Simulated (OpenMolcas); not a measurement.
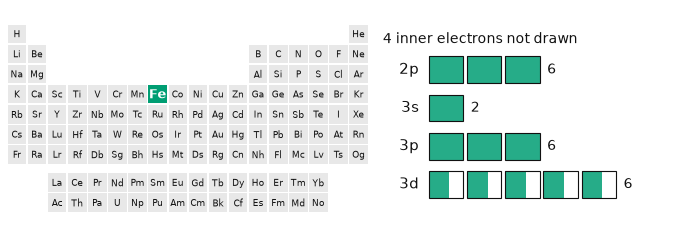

*Left, the place of iron in the periodic table; right, the outer shells of the leading configuration of the lowest level: a box for each of the 2l + 1 orbitals, shaded by the share of the shell that is filled, with the electron count at the right.*

## Multiconfigurational calculation for Fe²⁺ complex (part 1 of 2)

Fe²⁺ with 6 ligands (F; octahedron, 2.317 Å), embedded in NaF by model potentials and point charges, whose field is part of the energies. Computed at this level: state-averaged CASSCF, active space 6 electrons in the shell 3d, basis ANO-RCC-VTZP on the metal and ANO-RCC-VDZP on the ligands, DKH2 scalar Hamiltonian, spin-orbit coupling by RASSI with atomic mean-field integrals (OpenMolcas).

### Input file
```
&GATEWAY
Basis set
Fe.ANO-RCC-VTZP.
Fe1 0.0 0.0 0.0 Angstrom
End of basis
Basis set
F.ANO-RCC-VDZP.
L1 2.317000 0.000000 0.000000 Angstrom
L2 0.000000 2.317000 0.000000 Angstrom
L3 0.000000 0.000000 2.317000 Angstrom
End of basis
Basis set
Na.EMB-AIMP.Seijo.6s3p.1s1p.ECP.NaF.
PseudoCharge
* 3 symmetry-unique lattice sites within 7.6 angstrom
End of basis
Basis set
Na.EMB-AIMP.Seijo.0s.0s.ECP.NaF.
PseudoCharge
* 36 symmetry-unique lattice sites within 7.6 angstrom
End of basis
Basis set
F.EMB-AIMP.Seijo.0s.0s.ECP.NaF.
PseudoCharge
* 31 symmetry-unique lattice sites within 7.6 angstrom
End of basis
Symmetry
XYZ
AngMom=0.0 0.0 0.0
AMFI
RICD
XField
1025 Angstrom 0
* Evjen-weighted lattice charges
&SEWARD
&RASSCF
FileOrb=start.orb
Symmetry=1
Spin=5
nActEl=6 0 0
Inactive=18 21
Ras2=5 0
CIRoot=5 5 1
SDav=5
CIMx=300
Iter=150 100
PrWF=0.3
OrbListing=Nothing
MaxOrb=0
LevShft=1.0
>>> COPY $Project.JobIph JOB001
&RASSCF
FileOrb=start.orb
Symmetry=1
Spin=3
nActEl=6 0 0
Inactive=18 21
Ras2=5 0
CIRoot=45 45 1
SDav=45
CIMx=300
Iter=150 100
PrWF=0.3
OrbListing=Nothing
MaxOrb=0
LevShft=1.0
>>> COPY $Project.JobIph JOB002
&RASSCF
FileOrb=start.orb
Symmetry=1
Spin=1
nActEl=6 0 0
Inactive=18 21
Ras2=5 0
CIRoot=50 50 1
SDav=50
CIMx=300
Iter=150 100
PrWF=0.3
OrbListing=Nothing
MaxOrb=0
LevShft=1.0
>>> COPY $Project.JobIph JOB003
&RASSI
NrOfJobIphs=3 5 45 50
1 2 3 4 5
1 2 3 4 5 6 7 8 9 10 11 12 13 14 15 16 17 18 19 20 21 22 23 24 25 26 27
28 29 30 31 32 33 34 35 36 37 38 39 40 41 42 43 44 45
1 2 3 4 5 6 7 8 9 10 11 12 13 14 15 16 17 18 19 20 21 22 23 24 25 26 27
28 29 30 31 32 33 34 35 36 37 38 39 40 41 42 43 44 45 46 47 48 49 50
IphNames
JOB001
JOB002
JOB003
EJob
SpinOrbit
DIPRint=1.0
SOCoupling=1000.0
Subsets=2
Property=9
'ANGMOM' 1 'ANGMOM' 2 'ANGMOM' 3 'MLTPL  1' 1 'MLTPL  1' 2 'MLTPL  1' 3
'AMFI' 1 'AMFI' 2 'AMFI' 3
SOProperty=3
'ANGMOM' 1 'ANGMOM' 2 'ANGMOM' 3
```

The file start.orb holds starting orbitals from an earlier step. A driver script formed the levels outside the program, from RASSI's spin-orbit matrix and the active-space energies, averaged over the components of each term or state.

Launched with:
```bash
OMP_NUM_THREADS=1 MOLCAS_MEM=2457 MOLCAS_PROJECT=a pymolcas a.inp > a.log  # once for each step of the input, in one work folder
```

### The program's output (extracts)
```
--- SEWARD ---
Basis set label: FE.ANO-RCC...6S5P3D2F1G.

      Electronic valence basis set:
      ------------------
      Associated Effective Charge  26.000000 au
      Associated Actual Charge     26.000000 au
      Nuclear Model: Point charge

      Shell  nPrim  nBasis  Cartesian Spherical Contaminant
         s      21       6        X
         p      15       5        X
         d      10       3                 X
         f       6       2                 X
         g       4       1                 X
                  Relativistic Douglas-Kroll-Hess integrals:
                    - DKH order of Hamiltonian: 2
                    - DKH order of Properties : 0
                  Atomic mean-field integrals
--- RASSCF ---
Wave function specifications:
      -----------------------------

      Number of closed shell electrons          78
      Number of electrons in active shells       6
      Max number of holes in RAS1 space          0
      Max nr of electrons in RAS3 space          0
      Number of inactive orbitals               39
      Number of active orbitals                  5
      Number of secondary orbitals             123
      Spin quantum number                      2.0
      State symmetry                             1
Orbital specifications:
      -----------------------

      Symmetry species                           1   2
                                                ag  au
      Frozen orbitals                            0   0
      Inactive orbitals                         18  21
      Active orbitals                            5   0
      RAS1 orbitals                              0   0
      RAS2 orbitals                              5   0
      RAS3 orbitals                              0   0
      Secondary orbitals                        61  62
      Deleted orbitals                           0   0
      Number of basis functions                 84  83
      Number of CSFs                             5
      Number of root(s) required                 5
      Iter CI   SX   CI       RASSCF       Energy    max ROT     max BLB   max BLB  Level Ln srch  Step   QN
          iter iter root      energy       change     param      element    value   shift minimum  type update
 Nr of preliminary CI iterations:   1
      Total energies have been shifted. Add                -1000.00 au
        1   1   12    0  -870.65645292    0.00E+00  -4.78E-02    8  45 2 -3.10E-01*  1.10   0.00    SX    NO
        2   1   12    0  -871.26340046   -6.07E-01* -3.02E-02    9  22 2  1.00E-01*  0.82   0.00    SX    NO
        3   1   12    0  -871.32674740   -6.33E-02*  1.51E-02   21  24 2  5.08E-02*  0.76   0.00    SX    NO
        4   1   11    0  -871.33980445   -1.31E-02* -9.52E-03   21  24 2  3.16E-02*  0.73   0.00    SX    NO
        5   1   11    0  -871.34401506   -4.21E-03*  1.28E-02   21  24 2  1.93E-02*  0.72   2.46    LS   YES
        6   1   11    0  -871.34629570   -2.28E-03*  3.07E-03    6  34 2 -8.26E-03*  0.71   1.08    QN   YES
        7   1   10    0  -871.34663079   -3.35E-04*  1.68E-03    6  24 1  2.28E-03*  0.71   1.55    LS   YES
        8   1   10    0  -871.34667935   -4.86E-05* -1.05E-03    5  33 2  3.82E-03*  0.71   1.01    QN   YES
        9   1    9    0  -871.34671565   -3.63E-05* -2.73E-04    5  33 2 -7.75E-04*  0.71   0.98    QN   YES
       10   1    8    0  -871.34671892   -3.27E-06* -1.02E-04    9  22 2 -2.12E-04*  0.71   1.21    QN   YES
       11   1    7    0  -871.34671940   -4.75E-07*  5.02E-05    5  33 2  7.36E-05   0.71   1.26    QN   YES
       12   1    6    0  -871.34671943   -3.34E-08*  7.53E-05    9  22 2 -2.86E-05   0.71   2.50    LS   YES
       13   1    7    0  -871.34671938    5.17E-08*  4.48E-05    4  32 2 -9.65E-05   0.71   0.15    LS   YES
       14   1    6    0  -871.34671943   -5.28E-08*  2.07E-05    4  32 2 -3.58E-05   0.71   1.27    QN   YES
       15   1    5    0  -871.34671944   -3.94E-09   3.10E-05   21  24 2 -7.39E-06   0.71   2.50    LS   YES
      Convergence after 15 iterations
       16   1    5    0  -871.34671942    1.39E-08*  3.10E-05    6  34 2  3.82E-05   0.71   2.50    LS   YES
      Natural orbitals and occupation numbers for root  1
      sym 1:   1.000000   1.000000   1.000000   2.000000   1.000000
      Natural orbitals and occupation numbers for root  2
      sym 1:   1.000000   2.000000   1.000000   1.000000   1.000000
      Natural orbitals and occupation numbers for root  3
      sym 1:   2.000000   1.000000   1.000000   1.000000   1.000000
::    RASSCF root number  1 Total energy:  -1871.35498580
::    RASSCF root number  2 Total energy:  -1871.35498580
::    RASSCF root number  3 Total energy:  -1871.35498580
::    RASSCF root number  4 Total energy:  -1871.33431987
::    RASSCF root number  5 Total energy:  -1871.33431987
--- RASSCF ---
Wave function specifications:
      -----------------------------

      Number of closed shell electrons          78
      Number of electrons in active shells       6
      Max number of holes in RAS1 space          0
      Max nr of electrons in RAS3 space          0
      Number of inactive orbitals               39
      Number of active orbitals                  5
      Number of secondary orbitals             123
      Spin quantum number                      1.0
      State symmetry                             1
Orbital specifications:
      -----------------------

      Symmetry species                           1   2
                                                ag  au
      Frozen orbitals                            0   0
      Inactive orbitals                         18  21
      Active orbitals                            5   0
      RAS1 orbitals                              0   0
      RAS2 orbitals                              5   0
      RAS3 orbitals                              0   0
      Secondary orbitals                        61  62
      Deleted orbitals                           0   0
      Number of basis functions                 84  83
      Number of CSFs                            45
      Number of root(s) required                45
      Iter CI   SX   CI       RASSCF       Energy    max ROT     max BLB   max BLB  Level Ln srch  Step   QN
          iter iter root      energy       change     param      element    value   shift minimum  type update
 Nr of preliminary CI iterations:   1
      Total energies have been shifted. Add                -1000.00 au
        1   1    9    0  -871.19246558    0.00E+00  -7.77E-03   23  29 1 -1.87E-02*  0.71   0.00    SX    NO
        2   1   10    0  -871.19337296   -9.07E-04*  5.04E-03    7  34 2 -1.31E-02*  0.73   0.00    SX    NO
        3   1    9    0  -871.19352846   -1.55E-04* -1.84E-03   20  26 1 -3.26E-03*  0.72   0.00    SX    NO
        4   1    9    0  -871.19355901   -3.06E-05*  1.16E-03    7  34 2 -2.13E-03*  0.72   0.00    SX    NO
        5   1    8    0  -871.19356541   -6.39E-06*  8.23E-04   20  26 1 -6.43E-04*  0.72   1.18    QN   YES
        6   1    7    0  -871.19356719   -1.79E-06*  1.03E-04    7  34 2  1.41E-04*  0.72   1.13    QN   YES
        7   1    6    0  -871.19356722   -3.22E-08*  1.54E-04   10  24 1  5.86E-05   0.72   2.50    LS   YES
        8   1    7    0  -871.19356717    5.31E-08*  9.09E-05    9  32 2 -1.47E-04*  0.72   0.16    LS   YES
        9   1    6    0  -871.19356722   -5.31E-08* -4.64E-05   20  26 1  5.66E-05   0.72   1.16    QN   YES
       10   1    6    0  -871.19356723   -3.40E-09  -1.82E-05   10  24 1  2.62E-05   0.72   0.44    QN   YES
      Convergence after 10 iterations
       11   1    6    0  -871.19356723   -2.97E-09  -1.82E-05   10  24 1  9.68E-06   0.72   0.44    QN   YES
      Natural orbitals and occupation numbers for root  1
      sym 1:   1.091484   1.850413   0.160113   1.850542   1.047447
      Natural orbitals and occupation numbers for root  2
      sym 1:   0.160366   1.047184   1.850201   1.850553   1.091697
      Natural orbitals and occupation numbers for root  3
      sym 1:   1.850090   1.091811   1.047042   1.850555   0.160502
::    RASSCF root number  1 Total energy:  -1871.26484147
::    RASSCF root number  2 Total energy:  -1871.26484147
::    RASSCF root number  3 Total energy:  -1871.26484147
::    RASSCF root number  4 Total energy:  -1871.25664450
::    RASSCF root number  5 Total energy:  -1871.25664450
::    RASSCF root number  6 Total energy:  -1871.25664450
::    RASSCF root number  7 Total energy:  -1871.24964659
::    RASSCF root number  8 Total energy:  -1871.24964659
::    RASSCF root number  9 Total energy:  -1871.24964659
::    RASSCF root number 10 Total energy:  -1871.24189739
::    RASSCF root number 11 Total energy:  -1871.24189739
::    RASSCF root number 12 Total energy:  -1871.23684486
::    RASSCF root number 13 Total energy:  -1871.23684486
::    RASSCF root number 14 Total energy:  -1871.23684486
::    RASSCF root number 15 Total energy:  -1871.23576340
::    RASSCF root number 16 Total energy:  -1871.23576340
::    RASSCF root number 17 Total energy:  -1871.23576340
::    RASSCF root number 18 Total energy:  -1871.22535944
::    RASSCF root number 19 Total energy:  -1871.22471627
::    RASSCF root number 20 Total energy:  -1871.22471627
::    RASSCF root number 21 Total energy:  -1871.22471627
::    RASSCF root number 22 Total energy:  -1871.22386541
::    RASSCF root number 23 Total energy:  -1871.22386541
::    RASSCF root number 24 Total energy:  -1871.22386541
::    RASSCF root number 25 Total energy:  -1871.21785544
::    RASSCF root number 26 Total energy:  -1871.21785544
::    RASSCF root number 27 Total energy:  -1871.20914477
::    RASSCF root number 28 Total energy:  -1871.20493362
::    RASSCF root number 29 Total energy:  -1871.20493362
::    RASSCF root number 30 Total energy:  -1871.20493362
--- RASSCF ---
Wave function specifications:
      -----------------------------

      Number of closed shell electrons          78
      Number of electrons in active shells       6
      Max number of holes in RAS1 space          0
      Max nr of electrons in RAS3 space          0
      Number of inactive orbitals               39
      Number of active orbitals                  5
      Number of secondary orbitals             123
      Spin quantum number                      0.0
      State symmetry                             1
Orbital specifications:
      -----------------------

      Symmetry species                           1   2
                                                ag  au
      Frozen orbitals                            0   0
      Inactive orbitals                         18  21
      Active orbitals                            5   0
      RAS1 orbitals                              0   0
      RAS2 orbitals                              5   0
      RAS3 orbitals                              0   0
      Secondary orbitals                        61  62
      Deleted orbitals                           0   0
      Number of basis functions                 84  83
      Number of CSFs                            50
      Number of root(s) required                50
      Iter CI   SX   CI       RASSCF       Energy    max ROT     max BLB   max BLB  Level Ln srch  Step   QN
          iter iter root      energy       change     param      element    value   shift minimum  type update
 Nr of preliminary CI iterations:   1
      Total energies have been shifted. Add                -1000.00 au
        1   1    9    0  -871.11756589    0.00E+00  -3.52E-03   23  29 1 -7.67E-03*  0.72   0.00    SX    NO
        2   1    9    0  -871.11781240   -2.47E-04*  2.45E-03    9  34 2 -6.41E-03*  0.73   0.00    SX    NO
        3   1    9    0  -871.11786057   -4.82E-05* -1.00E-03   22  28 1 -1.34E-03*  0.72   0.00    SX    NO
        4   1    8    0  -871.11787128   -1.07E-05*  6.38E-04    9  34 2 -1.07E-03*  0.72   0.00    SX    NO
        5   1    7    0  -871.11787382   -2.54E-06* -5.66E-04   22  28 1 -2.84E-04*  0.72   1.36    QN   YES
        6   1    6    0  -871.11787465   -8.28E-07*  2.53E-05    9  34 2  5.73E-05   0.72   1.03    QN   YES
        7   1    6    0  -871.11787463    2.00E-08*  1.64E-05   17  29 1 -1.64E-05   0.72   0.07    LS   YES
        8   1    6    0  -871.11787462    5.58E-09   1.81E-05    9  34 2  4.29E-05   0.72  -0.32    QN   YES
      Convergence after  8 iterations
        9   1    6    0  -871.11787463   -7.62E-09   1.81E-05   10  24 1  9.11E-06   0.72  -0.32    QN   YES
      Natural orbitals and occupation numbers for root  1
      sym 1:   1.915490   0.126765   1.915490   1.915490   0.126765
      Natural orbitals and occupation numbers for root  2
      sym 1:   1.942770   1.001690   0.112156   1.943602   0.999782
      Natural orbitals and occupation numbers for root  3
      sym 1:   0.115136   1.939582   1.943595   1.004889   0.996798
::    RASSCF root number  1 Total energy:  -1871.23147882
::    RASSCF root number  2 Total energy:  -1871.21850123
::    RASSCF root number  3 Total energy:  -1871.21850123
::    RASSCF root number  4 Total energy:  -1871.21850123
::    RASSCF root number  5 Total energy:  -1871.20608663
::    RASSCF root number  6 Total energy:  -1871.20608663
::    RASSCF root number  7 Total energy:  -1871.20608663
::    RASSCF root number  8 Total energy:  -1871.19791479
::    RASSCF root number  9 Total energy:  -1871.19791479
::    RASSCF root number 10 Total energy:  -1871.19429086
::    RASSCF root number 11 Total energy:  -1871.19040925
::    RASSCF root number 12 Total energy:  -1871.19018812
::    RASSCF root number 13 Total energy:  -1871.19018812
::    RASSCF root number 14 Total energy:  -1871.19018812
::    RASSCF root number 15 Total energy:  -1871.18857128
::    RASSCF root number 16 Total energy:  -1871.18857128
::    RASSCF root number 17 Total energy:  -1871.18857128
::    RASSCF root number 18 Total energy:  -1871.17952660
::    RASSCF root number 19 Total energy:  -1871.17952660
::    RASSCF root number 20 Total energy:  -1871.17305740
::    RASSCF root number 21 Total energy:  -1871.17305740
::    RASSCF root number 22 Total energy:  -1871.17305740
::    RASSCF root number 23 Total energy:  -1871.15756462
::    RASSCF root number 24 Total energy:  -1871.15756462
::    RASSCF root number 25 Total energy:  -1871.15756462
::    RASSCF root number 26 Total energy:  -1871.15595406
::    RASSCF root number 27 Total energy:  -1871.13803243
::    RASSCF root number 28 Total energy:  -1871.13803243
::    RASSCF root number 29 Total energy:  -1871.12195129
::    RASSCF root number 30 Total energy:  -1871.11719249
```

(Continued in part 2.) Outcome of the run: converged.

Cost: the OpenMolcas run behind this (19 atoms in its input) took 38 s of wall time on one thread of Intel Xeon 6975P-C (Granite Rapids). The host was shared with other jobs, which can slow a run.
